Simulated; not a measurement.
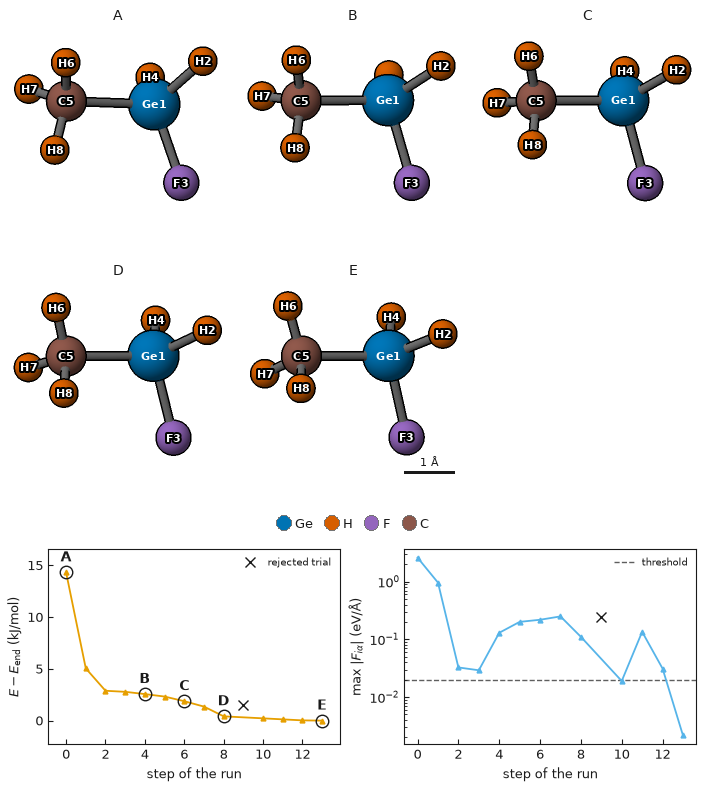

Frames of a relaxation of CH5FGe, marked on the history of the run. A ball-and-stick model, seen at a tilt.

The run prepares the start of a later molecular dynamics calculation, from a guessed geometry.

Computed with RKS BHLYP-D4/def2-SVP. (no spin polarisation; force threshold 0.02 eV/Å; at most 40 steps)

> What happens along the run?

The largest move after the best rigid fit is that of H7, 0.60 Å. Largest moves by element: H 0.60 Å, F 0.41 Å, Ge 0.07 Å. C stays in place. Near-neighbour distances that change, for instance: Ge1–F3 1.680 → 1.739 Å, Ge1–C5 1.959 → 1.935 Å, Ge1–H2 1.550 → 1.530 Å, C5–H6 1.110 → 1.093 Å. Bond angles that change, for instance: H2–Ge1–F3 109.4° → 105.8°, H2–Ge1–C5 109.5° → 113.0°, F3–Ge1–C5 109.5° → 106.8°. Among other motions, groups turn about Ge1–C5 by about 50°. The energy falls by 14.3 kJ/mol in 12 accepted moves (13 points after the start). The largest force component goes from 2.6 to 0.0022 eV/Å. The line search rejected the trial step at point 9 of the run, counted from 0. The forces were under the threshold at step 10 (counted from 0), but the run went on from there. The run took 55 s on 1 thread of Intel(R) Xeon(R) Platinum 8259CL CPU @ 2.50GHz (Skylake/Cascade Lake) (shared host), peak memory 0.19 GiB. From step 0 to 4: H7 moves most (0.15 Å), energy −11.7 kJ/mol. From step 4 to 6: H atoms move most (0.14 Å), energy −0.69 kJ/mol. From step 6 to 8: H atoms move most (0.21 Å), energy −1.46 kJ/mol. From step 8 to 13: H atoms move most (0.13 Å), energy −0.41 kJ/mol.

```tsv
step	E − E(0), kJ/mol	largest force component, eV/Å	note
0	0.00	2.6053	
1	-9.27	0.9616	
2	-11.43	0.0326	
3	-11.53	0.0292	
4	-11.75	0.1300	
5	-11.99	0.2010	
6	-12.44	0.2186	
7	-12.96	0.2500	
8	-13.90	0.1106	
9	-12.80	0.2457	rejected
10	-14.09	0.0190	
11	-14.19	0.1352	
12	-14.29	0.0312	
13	-14.31	0.0022
```
